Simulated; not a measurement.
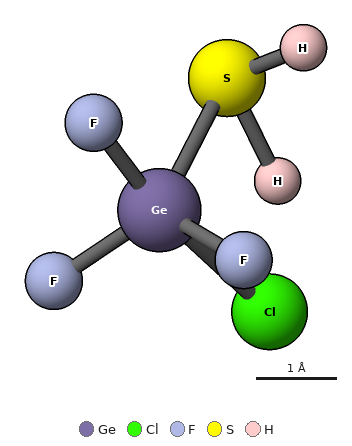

**Figure 1.** The starting structure (ball-and-stick view, seen at a tilt). Sticks mark near contacts. Bond lengths as drawn: Cl–Ge 2.55 Å, F–Ge 1.69 to 1.71 Å, Ge–S 2.33 Å and H–S 1.34 to 1.54 Å.

Molecular dynamics, with input and output: GeH2SClF3 (part 1 of 4)

System: GeH2SClF3.
Method: RHF/def2-SVP.

It belongs to a series of runs on one base structure; here: dynamics from the highest image of the converged band.

The input
```yaml
crystal:
  periodic: [false, false, false]
  atoms:
    - { symbol: Ge, position_ang: [-0.406343, 0.063372, -0.148484] }
    - { symbol: Cl, position_ang: [-0.072326, 0.734007, 2.288061] }
    - { symbol: F, position_ang: [0.757566, -1.129511, 0.138377] }
    - { symbol: F, position_ang: [0.041945, 1.640495, -0.550196] }
    - { symbol: F, position_ang: [-0.898404, -0.467515, -1.701693] }
    - { symbol: S, position_ang: [-2.495314, -0.273215, 0.819958] }
    - { symbol: H, position_ang: [-2.366456, -1.60326, 0.917092] }
    - { symbol: H, position_ang: [-1.610767, 0.162826, 2.009181] }
basis:
  gaussian: { orbitals: def2-SVP }
hamiltonian:
  xc: hf
md:
  timestep: 0.5
  n_steps: 200
  ensemble: nve
  temperature: 300.0
  initial_velocities: maxwell_boltzmann
  seed: 7907
```

Machine: 2 threads of Arm Neoverse V1, 24 GiB of memory available, shared host.

Command:
```bash
dft run input.yaml --threads 2 --pin off --max-ram 3072MiB --backend cpu --events-out ev --progress --plain --runs-dir out
```

The program's output
```
Engine: dft, aarch64-unknown-linux-gnu
Functional definition: HF
  exchange = exact_x
  correlation = 0
1207 factors; integrals over basis functions are off by at most 2.8e-4 eV
mean field evaluation 1: about -87920.6192 eV, gradient 4.6e1 eV
mean field evaluation 2: about -87920.6820 eV, gradient 4.6e1 eV
mean field evaluation 4: about -87924.7736 eV, gradient 2.7e0 eV
mean field evaluation 8: about -87924.8090 eV, gradient 2.6e-4 eV
mean field -87924.80903102 eV, -3231.1771343139 hartree, gradient 1.7e-5 eV, S^2 0.000000; 0 other end points of the search recorded, 0 dependent functions left out
the calculation of the forces begins
reference -87924.80903102 eV, -3231.1771343139 hartree; 47, 47 occupied and 73, 73 virtual orbitals, 1207 factors
md step     0: t =     0.00 fs  T =   300.0 K  F+E_penalty+E_count = -87924.80903102 eV  E_kin = 0.232668 eV  conserved = -87924.57636302 eV  (36 SCF iters)
these checks for a lower state are left out or cut short: starts, cluster_reference, orbital_swaps, neighbouring_geometries, increment
1207 factors; integrals over basis functions are off by at most 2.8e-4 eV
mean field evaluation 16: about -87924.8084 eV, gradient 4.9e-3 eV
mean field -87924.80842098 eV, -3231.1771118954 hartree, gradient 5.6e-5 eV, S^2 0.000000; 0 other end points of the search recorded, 0 dependent functions left out
the calculation of the forces begins
reference -87924.80842098 eV, -3231.1771118954 hartree; 47, 47 occupied and 73, 73 virtual orbitals, 1207 factors
md step     1: t =     0.50 fs  T =   299.2 K  F+E_penalty+E_count = -87924.80842098 eV  E_kin = 0.232062 eV  conserved = -87924.57635946 eV  (38 SCF iters)
[... from here on the SCF iterations and repeated set-up lines of each step are left out, up to the last step ...]
md step     2: t =     1.00 fs  T =   296.7 K  F+E_penalty+E_count = -87924.80643190 eV  E_kin = 0.230086 eV  conserved = -87924.57634612 eV  (38 SCF iters)
md step     3: t =     1.50 fs  T =   292.6 K  F+E_penalty+E_count = -87924.80327985 eV  E_kin = 0.226954 eV  conserved = -87924.57632628 eV  (38 SCF iters)
md step     4: t =     2.00 fs  T =   287.5 K  F+E_penalty+E_count = -87924.79928247 eV  E_kin = 0.222977 eV  conserved = -87924.57630508 eV  (38 SCF iters)
md step     5: t =     2.50 fs  T =   281.7 K  F+E_penalty+E_count = -87924.79477764 eV  E_kin = 0.218490 eV  conserved = -87924.57628801 eV  (38 SCF iters)
md step     6: t =     3.00 fs  T =   275.6 K  F+E_penalty+E_count = -87924.79003898 eV  E_kin = 0.213760 eV  conserved = -87924.57627908 eV  (38 SCF iters)
md step     7: t =     3.50 fs  T =   269.4 K  F+E_penalty+E_count = -87924.78521616 eV  E_kin = 0.208938 eV  conserved = -87924.57627855 eV  (38 SCF iters)
md step     8: t =     4.00 fs  T =   263.1 K  F+E_penalty+E_count = -87924.78032504 eV  E_kin = 0.204041 eV  conserved = -87924.57628381 eV  (38 SCF iters)
md step     9: t =     4.50 fs  T =   256.6 K  F+E_penalty+E_count = -87924.77528856 eV  E_kin = 0.198998 eV  conserved = -87924.57629014 eV  (38 SCF iters)
md step    10: t =     5.00 fs  T =   249.8 K  F+E_penalty+E_count = -87924.77001449 eV  E_kin = 0.193723 eV  conserved = -87924.57629181 eV  (38 SCF iters)
md step    11: t =     5.50 fs  T =   242.7 K  F+E_penalty+E_count = -87924.76448439 eV  E_kin = 0.188200 eV  conserved = -87924.57628404 eV  (38 SCF iters)
md step    12: t =     6.00 fs  T =   235.4 K  F+E_penalty+E_count = -87924.75882499 eV  E_kin = 0.182560 eV  conserved = -87924.57626477 eV  (38 SCF iters)
md step    13: t =     6.50 fs  T =   228.4 K  F+E_penalty+E_count = -87924.75334236 eV  E_kin = 0.177108 eV  conserved = -87924.57623432 eV  (38 SCF iters)
md step    14: t =     7.00 fs  T =   222.2 K  F+E_penalty+E_count = -87924.74851662 eV  E_kin = 0.172321 eV  conserved = -87924.57619559 eV  (38 SCF iters)
md step    15: t =     7.50 fs  T =   217.7 K  F+E_penalty+E_count = -87924.74496291 eV  E_kin = 0.168811 eV  conserved = -87924.57615177 eV  (38 SCF iters)
md step    16: t =     8.00 fs  T =   215.7 K  F+E_penalty+E_count = -87924.74337865 eV  E_kin = 0.167272 eV  conserved = -87924.57610624 eV  (38 SCF iters)
md step    17: t =     8.50 fs  T =   217.2 K  F+E_penalty+E_count = -87924.74449107 eV  E_kin = 0.168430 eV  conserved = -87924.57606142 eV  (38 SCF iters)
md step    18: t =     9.00 fs  T =   223.1 K  F+E_penalty+E_count = -87924.74902043 eV  E_kin = 0.173002 eV  conserved = -87924.57601838 eV  (37 SCF iters)
md step    19: t =     9.50 fs  T =   234.3 K  F+E_penalty+E_count = -87924.75766498 eV  E_kin = 0.181688 eV  conserved = -87924.57597736 eV  (36 SCF iters)
md step    20: t =    10.00 fs  T =   251.6 K  F+E_penalty+E_count = -87924.77110323 eV  E_kin = 0.195164 eV  conserved = -87924.57593891 eV  (37 SCF iters)
md step    21: t =    10.50 fs  T =   276.0 K  F+E_penalty+E_count = -87924.78999506 eV  E_kin = 0.214089 eV  conserved = -87924.57590640 eV  (37 SCF iters)
md step    22: t =    11.00 fs  T =   308.2 K  F+E_penalty+E_count = -87924.81494431 eV  E_kin = 0.239053 eV  conserved = -87924.57589114 eV  (36 SCF iters)
md step    23: t =    11.50 fs  T =   348.7 K  F+E_penalty+E_count = -87924.84635794 eV  E_kin = 0.270441 eV  conserved = -87924.57591662 eV  (37 SCF iters)
md step    24: t =    12.00 fs  T =   397.3 K  F+E_penalty+E_count = -87924.88412520 eV  E_kin = 0.308100 eV  conserved = -87924.57602484 eV  (37 SCF iters)
md step    25: t =    12.50 fs  T =   452.3 K  F+E_penalty+E_count = -87924.92704051 eV  E_kin = 0.350764 eV  conserved = -87924.57627674 eV  (37 SCF iters)
md step    26: t =    13.00 fs  T =   509.6 K  F+E_penalty+E_count = -87924.97198336 eV  E_kin = 0.395249 eV  conserved = -87924.57673460 eV  (36 SCF iters)
md step    27: t =    13.50 fs  T =   561.8 K  F+E_penalty+E_count = -87925.01312237 eV  E_kin = 0.435706 eV  conserved = -87924.57741647 eV  (36 SCF iters)
md step    28: t =    14.00 fs  T =   597.8 K  F+E_penalty+E_count = -87925.04185238 eV  E_kin = 0.463643 eV  conserved = -87924.57820936 eV  (36 SCF iters)
md step    29: t =    14.50 fs  T =   605.9 K  F+E_penalty+E_count = -87925.04868684 eV  E_kin = 0.469902 eV  conserved = -87924.57878450 eV  (36 SCF iters)
md step    30: t =    15.00 fs  T =   579.7 K  F+E_penalty+E_count = -87925.02819143 eV  E_kin = 0.449556 eV  conserved = -87924.57863497 eV  (36 SCF iters)
md step    31: t =    15.50 fs  T =   526.9 K  F+E_penalty+E_count = -87924.98607677 eV  E_kin = 0.408667 eV  conserved = -87924.57740934 eV  (36 SCF iters)
md step    32: t =    16.00 fs  T =   474.4 K  F+E_penalty+E_count = -87924.94339411 eV  E_kin = 0.367919 eV  conserved = -87924.57547481 eV  (36 SCF iters)
md step    33: t =    16.50 fs  T =   459.2 K  F+E_penalty+E_count = -87924.93018308 eV  E_kin = 0.356120 eV  conserved = -87924.57406320 eV  (36 SCF iters)
md step    34: t =    17.00 fs  T =   506.9 K  F+E_penalty+E_count = -87924.96745430 eV  E_kin = 0.393104 eV  conserved = -87924.57435075 eV  (36 SCF iters)
md step    35: t =    17.50 fs  T =   611.8 K  F+E_penalty+E_count = -87925.05075356 eV  E_kin = 0.474521 eV  conserved = -87924.57623262 eV  (36 SCF iters)
md step    36: t =    18.00 fs  T =   739.3 K  F+E_penalty+E_count = -87925.15177829 eV  E_kin = 0.573351 eV  conserved = -87924.57842743 eV  (36 SCF iters)
md step    37: t =    18.50 fs  T =   847.0 K  F+E_penalty+E_count = -87925.23662241 eV  E_kin = 0.656871 eV  conserved = -87924.57975103 eV  (36 SCF iters)
md step    38: t =    19.00 fs  T =   907.0 K  F+E_penalty+E_count = -87925.28337332 eV  E_kin = 0.703469 eV  conserved = -87924.57990455 eV  (37 SCF iters)
md step    39: t =    19.50 fs  T =   913.2 K  F+E_penalty+E_count = -87925.28750335 eV  E_kin = 0.708259 eV  conserved = -87924.57924391 eV  (59 SCF iters)
md step    40: t =    20.00 fs  T =   875.7 K  F+E_penalty+E_count = -87925.25737679 eV  E_kin = 0.679120 eV  conserved = -87924.57825687 eV  (36 SCF iters)
md step    41: t =    20.50 fs  T =   812.2 K  F+E_penalty+E_count = -87925.20717682 eV  E_kin = 0.629900 eV  conserved = -87924.57727709 eV  (36 SCF iters)
md step    42: t =    21.00 fs  T =   741.7 K  F+E_penalty+E_count = -87925.15167770 eV  E_kin = 0.575220 eV  conserved = -87924.57645801 eV  (36 SCF iters)
md step    43: t =    21.50 fs  T =   680.5 K  F+E_penalty+E_count = -87925.10360493 eV  E_kin = 0.527764 eV  conserved = -87924.57584136 eV  (36 SCF iters)
md step    44: t =    22.00 fs  T =   641.2 K  F+E_penalty+E_count = -87925.07273465 eV  E_kin = 0.497311 eV  conserved = -87924.57542379 eV  (35 SCF iters)
md step    45: t =    22.50 fs  T =   632.5 K  F+E_penalty+E_count = -87925.06575953 eV  E_kin = 0.490559 eV  conserved = -87924.57520099 eV  (36 SCF iters)
md step    46: t =    23.00 fs  T =   659.0 K  F+E_penalty+E_count = -87925.08626388 eV  E_kin = 0.511077 eV  conserved = -87924.57518691 eV  (35 SCF iters)
md step    47: t =    23.50 fs  T =   720.8 K  F+E_penalty+E_count = -87925.13447231 eV  E_kin = 0.559049 eV  conserved = -87924.57542314 eV  (35 SCF iters)
md step    48: t =    24.00 fs  T =   813.2 K  F+E_penalty+E_count = -87925.20664046 eV  E_kin = 0.630667 eV  conserved = -87924.57597367 eV  (35 SCF iters)
md step    49: t =    24.50 fs  T =   924.9 K  F+E_penalty+E_count = -87925.29417959 eV  E_kin = 0.717278 eV  conserved = -87924.57690179 eV  (36 SCF iters)
md step    50: t =    25.00 fs  T =  1037.6 K  F+E_penalty+E_count = -87925.38293450 eV  E_kin = 0.804730 eV  conserved = -87924.57820461 eV  (35 SCF iters)
md step    51: t =    25.50 fs  T =  1126.8 K  F+E_penalty+E_count = -87925.45363355 eV  E_kin = 0.873939 eV  conserved = -87924.57969415 eV  (35 SCF iters)
md step    52: t =    26.00 fs  T =  1166.2 K  F+E_penalty+E_count = -87925.48528105 eV  E_kin = 0.904430 eV  conserved = -87924.58085099 eV  (35 SCF iters)
md step    53: t =    26.50 fs  T =  1138.0 K  F+E_penalty+E_count = -87925.46341574 eV  E_kin = 0.882598 eV  conserved = -87924.58081782 eV  (35 SCF iters)
md step    54: t =    27.00 fs  T =  1049.2 K  F+E_penalty+E_count = -87925.39262982 eV  E_kin = 0.813742 eV  conserved = -87924.57888747 eV  (35 SCF iters)
md step    55: t =    27.50 fs  T =   941.2 K  F+E_penalty+E_count = -87925.30553100 eV  E_kin = 0.729980 eV  conserved = -87924.57555112 eV  (35 SCF iters)
md step    56: t =    28.00 fs  T =   877.5 K  F+E_penalty+E_count = -87925.25354598 eV  E_kin = 0.680563 eV  conserved = -87924.57298250 eV  (35 SCF iters)
md step    57: t =    28.50 fs  T =   904.5 K  F+E_penalty+E_count = -87925.27486450 eV  E_kin = 0.701526 eV  conserved = -87924.57333887 eV  (35 SCF iters)
md step    58: t =    29.00 fs  T =  1015.9 K  F+E_penalty+E_count = -87925.36421794 eV  E_kin = 0.787923 eV  conserved = -87924.57629541 eV  (35 SCF iters)
md step    59: t =    29.50 fs  T =  1157.7 K  F+E_penalty+E_count = -87925.47734790 eV  E_kin = 0.897895 eV  conserved = -87924.57945276 eV  (35 SCF iters)
md step    60: t =    30.00 fs  T =  1268.7 K  F+E_penalty+E_count = -87925.56490950 eV  E_kin = 0.983963 eV  conserved = -87924.58094614 eV  (36 SCF iters)
md step    61: t =    30.50 fs  T =  1315.1 K  F+E_penalty+E_count = -87925.60054790 eV  E_kin = 1.019910 eV  conserved = -87924.58063800 eV  (35 SCF iters)
md step    62: t =    31.00 fs  T =  1296.8 K  F+E_penalty+E_count = -87925.58507157 eV  E_kin = 1.005740 eV  conserved = -87924.57933190 eV  (35 SCF iters)
md step    63: t =    31.50 fs  T =  1235.2 K  F+E_penalty+E_count = -87925.53577105 eV  E_kin = 0.957951 eV  conserved = -87924.57782021 eV  (36 SCF iters)
md step    64: t =    32.00 fs  T =  1157.9 K  F+E_penalty+E_count = -87925.47458968 eV  E_kin = 0.898050 eV  conserved = -87924.57653931 eV  (35 SCF iters)
md step    65: t =    32.50 fs  T =  1090.0 K  F+E_penalty+E_count = -87925.42098239 eV  E_kin = 0.845350 eV  conserved = -87924.57563253 eV  (35 SCF iters)
md step    66: t =    33.00 fs  T =  1049.6 K  F+E_penalty+E_count = -87925.38915195 eV  E_kin = 0.814055 eV  conserved = -87924.57509713 eV  (36 SCF iters)
md step    67: t =    33.50 fs  T =  1048.0 K  F+E_penalty+E_count = -87925.38766877 eV  E_kin = 0.812777 eV  conserved = -87924.57489131 eV  (36 SCF iters)
md step    68: t =    34.00 fs  T =  1089.4 K  F+E_penalty+E_count = -87925.41990841 eV  E_kin = 0.844886 eV  conserved = -87924.57502238 eV  (36 SCF iters)
md step    69: t =    34.50 fs  T =  1171.8 K  F+E_penalty+E_count = -87925.48423607 eV  E_kin = 0.908806 eV  conserved = -87924.57542966 eV  (36 SCF iters)
md step    70: t =    35.00 fs  T =  1286.7 K  F+E_penalty+E_count = -87925.57412891 eV  E_kin = 0.997942 eV  conserved = -87924.57618687 eV  (35 SCF iters)
md step    71: t =    35.50 fs  T =  1418.7 K  F+E_penalty+E_count = -87925.67761987 eV  E_kin = 1.100291 eV  conserved = -87924.57732903 eV  (36 SCF iters)
md step    72: t =    36.00 fs  T =  1545.1 K  F+E_penalty+E_count = -87925.77713151 eV  E_kin = 1.198320 eV  conserved = -87924.57881162 eV  (35 SCF iters)
md step    73: t =    36.50 fs  T =  1638.0 K  F+E_penalty+E_count = -87925.85073026 eV  E_kin = 1.270364 eV  conserved = -87924.58036586 eV  (36 SCF iters)
md step    74: t =    37.00 fs  T =  1670.5 K  F+E_penalty+E_count = -87925.87689897 eV  E_kin = 1.295551 eV  conserved = -87924.58134828 eV  (35 SCF iters)
md step    75: t =    37.50 fs  T =  1629.6 K  F+E_penalty+E_count = -87925.84465405 eV  E_kin = 1.263833 eV  conserved = -87924.58082062 eV  (35 SCF iters)
md step    76: t =    38.00 fs  T =  1532.7 K  F+E_penalty+E_count = -87925.76696925 eV  E_kin = 1.188725 eV  conserved = -87924.57824433 eV  (35 SCF iters)
md step    77: t =    38.50 fs  T =  1433.9 K  F+E_penalty+E_count = -87925.68669012 eV  E_kin = 1.112044 eV  conserved = -87924.57464655 eV  (35 SCF iters)
md step    78: t =    39.00 fs  T =  1401.1 K  F+E_penalty+E_count = -87925.65930690 eV  E_kin = 1.086666 eV  conserved = -87924.57264120 eV  (36 SCF iters)
md step    79: t =    39.50 fs  T =  1471.0 K  F+E_penalty+E_count = -87925.71481882 eV  E_kin = 1.140816 eV  conserved = -87924.57400299 eV  (35 SCF iters)
md step    80: t =    40.00 fs  T =  1618.7 K  F+E_penalty+E_count = -87925.83289281 eV  E_kin = 1.255371 eV  conserved = -87924.57752222 eV  (35 SCF iters)
md step    81: t =    40.50 fs  T =  1778.4 K  F+E_penalty+E_count = -87925.95972041 eV  E_kin = 1.379230 eV  conserved = -87924.58049064 eV  (35 SCF iters)
md step    82: t =    41.00 fs  T =  1889.7 K  F+E_penalty+E_count = -87926.04701364 eV  E_kin = 1.465562 eV  conserved = -87924.58145139 eV  (35 SCF iters)
md step    83: t =    41.50 fs  T =  1927.0 K  F+E_penalty+E_count = -87926.07520065 eV  E_kin = 1.494502 eV  conserved = -87924.58069827 eV  (38 SCF iters)
md step    84: t =    42.00 fs  T =  1898.2 K  F+E_penalty+E_count = -87926.05136568 eV  E_kin = 1.472188 eV  conserved = -87924.57917744 eV  (38 SCF iters)
md step    85: t =    42.50 fs  T =  1828.9 K  F+E_penalty+E_count = -87925.99608612 eV  E_kin = 1.418460 eV  conserved = -87924.57762590 eV  (38 SCF iters)
md step    86: t =    43.00 fs  T =  1748.0 K  F+E_penalty+E_count = -87925.93205056 eV  E_kin = 1.355659 eV  conserved = -87924.57639172 eV  (38 SCF iters)
md step    87: t =    43.50 fs  T =  1679.5 K  F+E_penalty+E_count = -87925.87809523 eV  E_kin = 1.302536 eV  conserved = -87924.57555960 eV  (38 SCF iters)
md step    88: t =    44.00 fs  T =  1640.4 K  F+E_penalty+E_count = -87925.84729516 eV  E_kin = 1.272191 eV  conserved = -87924.57510400 eV  (39 SCF iters)
md step    89: t =    44.50 fs  T =  1640.1 K  F+E_penalty+E_count = -87925.84695103 eV  E_kin = 1.271968 eV  conserved = -87924.57498258 eV  (39 SCF iters)
md step    90: t =    45.00 fs  T =  1681.2 K  F+E_penalty+E_count = -87925.87902767 eV  E_kin = 1.303849 eV  conserved = -87924.57517902 eV  (39 SCF iters)
md step    91: t =    45.50 fs  T =  1759.6 K  F+E_penalty+E_count = -87925.94035039 eV  E_kin = 1.364637 eV  conserved = -87924.57571331 eV  (39 SCF iters)
md step    92: t =    46.00 fs  T =  1864.1 K  F+E_penalty+E_count = -87926.02238354 eV  E_kin = 1.445756 eV  conserved = -87924.57662735 eV  (38 SCF iters)
md step    93: t =    46.50 fs  T =  1976.5 K  F+E_penalty+E_count = -87926.11083766 eV  E_kin = 1.532903 eV  conserved = -87924.57793484 eV  (36 SCF iters)
md step    94: t =    47.00 fs  T =  2071.3 K  F+E_penalty+E_count = -87926.18591511 eV  E_kin = 1.606401 eV  conserved = -87924.57951444 eV  (38 SCF iters)
md step    95: t =    47.50 fs  T =  2119.6 K  F+E_penalty+E_count = -87926.22481432 eV  E_kin = 1.643866 eV  conserved = -87924.58094877 eV  (38 SCF iters)
md step    96: t =    48.00 fs  T =  2098.2 K  F+E_penalty+E_count = -87926.20872065 eV  E_kin = 1.627296 eV  conserved = -87924.58142480 eV  (38 SCF iters)
md step    97: t =    48.50 fs  T =  2005.2 K  F+E_penalty+E_count = -87926.13514138 eV  E_kin = 1.555114 eV  conserved = -87924.58002693 eV  (38 SCF iters)
md step    98: t =    49.00 fs  T =  1874.2 K  F+E_penalty+E_count = -87926.03028268 eV  E_kin = 1.453547 eV  conserved = -87924.57673545 eV  (38 SCF iters)
md step    99: t =    49.50 fs  T =  1770.9 K  F+E_penalty+E_count = -87925.94686978 eV  E_kin = 1.373469 eV  conserved = -87924.57340031 eV  (38 SCF iters)
md step   100: t =    50.00 fs  T =  1757.2 K  F+E_penalty+E_count = -87925.93553168 eV  E_kin = 1.362806 eV  conserved = -87924.57272523 eV  (39 SCF iters)
md step   101: t =    50.50 fs  T =  1845.1 K  F+E_penalty+E_count = -87926.00633223 eV  E_kin = 1.431016 eV  conserved = -87924.57531644 eV  (38 SCF iters)
md step   102: t =    51.00 fs  T =  1987.4 K  F+E_penalty+E_count = -87926.12029363 eV  E_kin = 1.541357 eV  conserved = -87924.57893627 eV  (38 SCF iters)
md step   103: t =    51.50 fs  T =  2114.3 K  F+E_penalty+E_count = -87926.22088281 eV  E_kin = 1.639753 eV  conserved = -87924.58113000 eV  (38 SCF iters)
md step   104: t =    52.00 fs  T =  2178.0 K  F+E_penalty+E_count = -87926.27040265 eV  E_kin = 1.689144 eV  conserved = -87924.58125896 eV  (38 SCF iters)
md step   105: t =    52.50 fs  T =  2168.4 K  F+E_penalty+E_count = -87926.26181420 eV  E_kin = 1.681756 eV  conserved = -87924.58005789 eV  (35 SCF iters)
md step   106: t =    53.00 fs  T =  2103.4 K  F+E_penalty+E_count = -87926.20972858 eV  E_kin = 1.631291 eV  conserved = -87924.57843730 eV  (38 SCF iters)
md step   107: t =    53.50 fs  T =  2011.3 K  F+E_penalty+E_count = -87926.13690494 eV  E_kin = 1.559921 eV  conserved = -87924.57698377 eV  (38 SCF iters)
md step   108: t =    54.00 fs  T =  1920.1 K  F+E_penalty+E_count = -87926.06502664 eV  E_kin = 1.489119 eV  conserved = -87924.57590723 eV  (37 SCF iters)
```

Timing: the run behind this (8 atoms in its input) took 8 min of wall time on 2 threads of Arm Neoverse V1. The machine was shared, and the program was a development build.
